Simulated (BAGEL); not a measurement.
# CHBClNO (SMILES O=C=NBCl): B3LYP/def2-SVPD (density fitting with qzvpp-jkfit)

What is the energy change on altering one bond length of CHBClNO at B3LYP/def2-SVPD (density fitting with qzvpp-jkfit)? 

Program for the calculation: BAGEL 1.2.2.

1 further run of the same task is left out (set aside as unsound or not needed).

## Step 1: The molecule

The species is CHBClNO (6 atoms), meant as a singlet with charge 0. As SMILES, `O=C=NBCl`. The shape is that of a PBE0-D4/def2-TZVP optimisation. This is one conformer, not always the lowest.

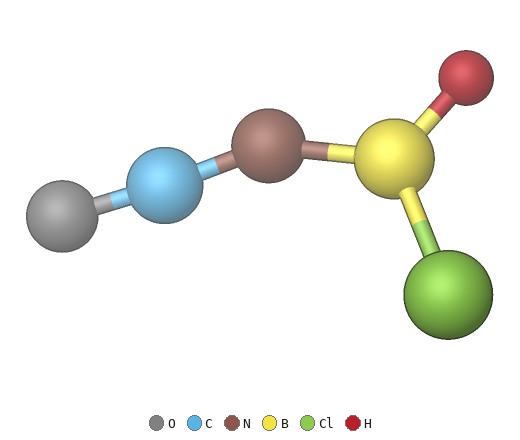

Viewed from a chosen angle; oxygen grey, carbon blue, nitrogen brown, boron yellow, chlorine green, hydrogen red.

## Step 2: A single-point energy at B3LYP/def2-SVPD (density fitting with qzvpp-jkfit)

Contents of input.json:

```json
{ "bagel": [

{
  "title": "molecule",
  "basis": "def2-svpd.json",
  "df_basis": "qzvpp-jkfit",
  "angstrom": "true",
  "geometry": [
    { "atom": "O", "xyz": [      -0.576200,      -2.573500,      -0.042300 ] },
    { "atom": "C", "xyz": [      -0.208400,      -1.485700,       0.108200 ] },
    { "atom": "N", "xyz": [       0.227800,      -0.389200,       0.333900 ] },
    { "atom": "B", "xyz": [       0.287300,       0.988100,       0.065000 ] },
    { "atom": "Cl", "xyz": [      -0.690300,       1.696500,      -1.203300 ] },
    { "atom": "H", "xyz": [       1.001700,       1.700000,       0.692200 ] }
  ]
},

{
  "title": "ks",
  "xc_func": "b3lyp"
},

{
  "title": "print",
  "file": "orbitals.molden",
  "orbitals": "true"
}

]}
```

The basis set def2-SVPD is read from a file made from the Basis Set Exchange's data (not shown).

Run with:

```console
BAGEL_NUM_THREADS=1 BAGEL input.json > input.out
```

Standard output:

```text
* using 1 threads per process

  ===============================================================
  ===============================================================

  *** Geometry ***

  { "atom" : "O", "xyz" : [     -1.088860,     -4.863210,     -0.079935 ] },
  { "atom" : "C", "xyz" : [     -0.393819,     -2.807566,      0.204468 ] },
  { "atom" : "N", "xyz" : [      0.430480,     -0.735481,      0.630980 ] },
  { "atom" : "B", "xyz" : [      0.542918,      1.867238,      0.122832 ] },
  { "atom" : "Cl", "xyz" : [     -1.304478,      3.205920,     -2.273907 ] },
  { "atom" : "H", "xyz" : [      1.892939,      3.212534,      1.308068 ] },

  Number of auxiliary basis functions:      450

  Since a DF basis is specified, we compute 2- and 3-index integrals:
    o Being stored without compression. Storage requirement is 0.050 GB

  Number of basis functions:      118
  Number of electrons      :       44

    * METHOD: MOLECULE                             0.27

  *** Kohn-Sham DFT ***

    * Removing 10296 points whose weight is below 1.00e-10
    * Grid points: 79140

  === Nuclear Repulsion ===
   167.8822992090

       - DIIS with orbital gradients will be used.

  === KS iteration (b3lyp / def2-svpd.json) ===
      0       -628.72822745          0.09808970           0.45
      1       -620.04668146          0.13969229           0.45
      2       -623.43222319          0.14186942           0.39
      3       -647.36364177          0.08738903           0.39
      4       -651.79286997          0.04971345           0.41
      5       -653.05031341          0.02578919           0.39
      6       -653.42919204          0.01408520           0.39
      7       -653.55046670          0.00410858           0.39
      8       -653.55787776          0.00222075           0.38
      9       -653.56056556          0.00074666           0.39
     10       -653.56088011          0.00017459           0.39
     11       -653.56089903          0.00004014           0.40
     12       -653.56090015          0.00001047           0.39
     13       -653.56090018          0.00000893           0.39
     14       -653.56090022          0.00000167           0.39
     15       -653.56090023          0.00000056           0.40
     16       -653.56090023          0.00000011           0.39
     17       -653.56090023          0.00000006           0.39
     18       -653.56090023          0.00000001           0.39
     19       -653.56090023          0.00000001           0.39
    * SCF iteration converged.

    * Permanent dipole moment:
           (   -0.190965,    -0.174273,    -0.171915) a.u.

    * METHOD: KS                                   8.46

    * METHOD: PRINT                                0.02

  ===============================================================
```

It took 9.3 s on 1 thread of Intel Xeon Platinum 8488C (Sapphire Rapids), shared host; peak memory 0.44 GiB.

## Step 3: The distorted shape

Contents of calc.json:

```json
{ "bagel": [

{
  "title": "molecule",
  "basis": "def2-svpd.json",
  "df_basis": "qzvpp-jkfit",
  "angstrom": true,
  "geometry": [
    { "atom": "O", "xyz": [   -0.641635,   -2.737987,   -0.076157 ] },
    { "atom": "C", "xyz": [   -0.273835,   -1.650187,    0.074343 ] },
    { "atom": "N", "xyz": [    0.227800,   -0.389200,    0.333900 ] },
    { "atom": "B", "xyz": [    0.287300,    0.988100,    0.065000 ] },
    { "atom": "Cl", "xyz": [   -0.690300,    1.696500,   -1.203300 ] },
    { "atom": "H", "xyz": [    1.001700,    1.700000,    0.692200 ] }
  ]
},
{ "title": "ks", "xc_func": "b3lyp" },
{ "title": "print", "file": "orbitals.molden", "orbitals": true }

]}
```

The basis set def2-SVPD is read from a file made from the Basis Set Exchange's data (not shown).

Run with:

```console
BAGEL_NUM_THREADS=1 BAGEL calc.json > calc.out
```

Standard output:

```text
* using 1 threads per process

  ===============================================================
  ===============================================================

  *** Geometry ***

  { "atom" : "O", "xyz" : [     -1.212514,     -5.174046,     -0.143916 ] },
  { "atom" : "C", "xyz" : [     -0.517473,     -3.118401,      0.140488 ] },
  { "atom" : "N", "xyz" : [      0.430480,     -0.735481,      0.630980 ] },
  { "atom" : "B", "xyz" : [      0.542918,      1.867238,      0.122832 ] },
  { "atom" : "Cl", "xyz" : [     -1.304478,      3.205920,     -2.273907 ] },
  { "atom" : "H", "xyz" : [      1.892939,      3.212534,      1.308068 ] },

  Number of auxiliary basis functions:      450

  Since a DF basis is specified, we compute 2- and 3-index integrals:
    o Being stored without compression. Storage requirement is 0.050 GB

  Number of basis functions:      118
  Number of electrons      :       44

    * METHOD: MOLECULE                             0.24

  *** Kohn-Sham DFT ***

    * Removing 10067 points whose weight is below 1.00e-10
    * Grid points: 79369

  === Nuclear Repulsion ===
   162.7322602361

       - DIIS with orbital gradients will be used.

  === KS iteration (b3lyp / def2-svpd.json) ===
      0       -626.13192035          0.09894242           0.42
      1       -617.55106205          0.12016002           0.46
      2       -583.02710894          0.12840486           0.39
      3       -628.17263898          0.10840949           0.39
      4       -650.39715992          0.06788446           0.40
      5       -650.59588479          0.07015996           0.40
      6       -653.32463822          0.01433696           0.39
      7       -653.31518499          0.01855567           0.39
      8       -653.51270412          0.00427057           0.39
      9       -653.51581198          0.00396082           0.39
     10       -653.52469891          0.00086600           0.39
     11       -653.52514481          0.00006823           0.41
     12       -653.52514759          0.00002366           0.39
     13       -653.52514797          0.00000415           0.39
     14       -653.52514799          0.00000150           0.39
     15       -653.52514799          0.00000082           0.40
     16       -653.52514799          0.00000044           0.39
     17       -653.52514799          0.00000020           0.39
     18       -653.52514799          0.00000008           0.39
     19       -653.52514799          0.00000002           0.39
     20       -653.52514799          0.00000001           0.40
    * SCF iteration converged.

    * Permanent dipole moment:
           (   -0.074563,     0.279960,    -0.150810) a.u.

    * METHOD: KS                                   8.82

    * METHOD: PRINT                                0.02

  ===============================================================
```

Run time: 9.6 s. Hardware: 1 thread of Intel Xeon Platinum 8488C (Sapphire Rapids), shared host; peak memory 0.44 GiB.

## Step 4: Summary of results

At B3LYP/def2-SVPD (density fitting with qzvpp-jkfit):

| quantity | value |
| --- | --- |
| first shape: total energy | -653.56090 Eh |
| first shape: dipole moment | 0.79 D |
| first shape: HOMO energy | -8.98 eV |
| first shape: LUMO energy | -2.20 eV |
| first shape: HOMO–LUMO gap | 6.78 eV |
| distorted shape: total energy | -653.52515 Eh |
| distorted shape: dipole moment | 0.83 D |
| distorted shape: HOMO energy | -8.59 eV |
| distorted shape: LUMO energy | -2.29 eV |
| distorted shape: HOMO–LUMO gap | 6.30 eV |
| energy change with the C2–N3 bond stretched from 1.201 to 1.382 Å | 0.973 eV |

**Reading.** With the C2–N3 bond stretched from 1.201 to 1.382 Å the energy rises by 0.97 eV (22.4 kcal/mol). The first shape isn't relaxed at this level, so the change isn't measured from a minimum.
